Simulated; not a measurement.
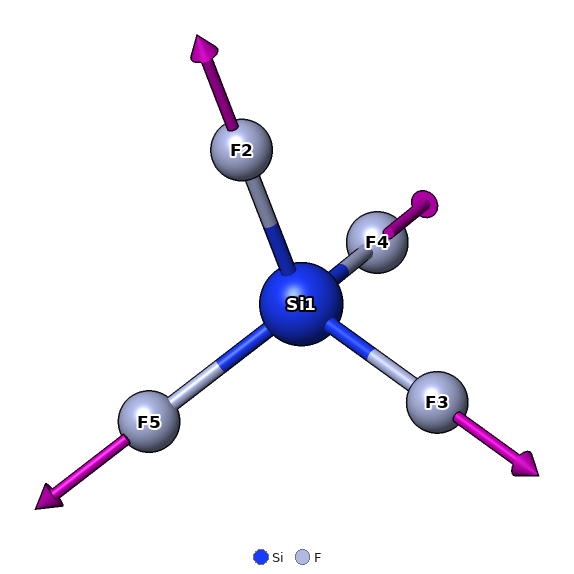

The arrows show one normal mode. Harmonic vibrations computed with RKS PBE0-D4/def2-TZVP at a stationary point of the same level.

**What kind of motion is it?**

Mostly in-phase stretching of 4 F–Si bonds.

**Estimate its harmonic wavenumber.**

796 cm⁻¹; it is mode 6 of 9 counted from the lowest.

Time and hardware: the PBE0-D4/def2-TZVP vibrational analysis behind this (5 atoms in its input) needed 4.3 s of wall time on 4 threads of AMD EPYC 9B45. The host was shared, so the time is rough. The program was a development build.
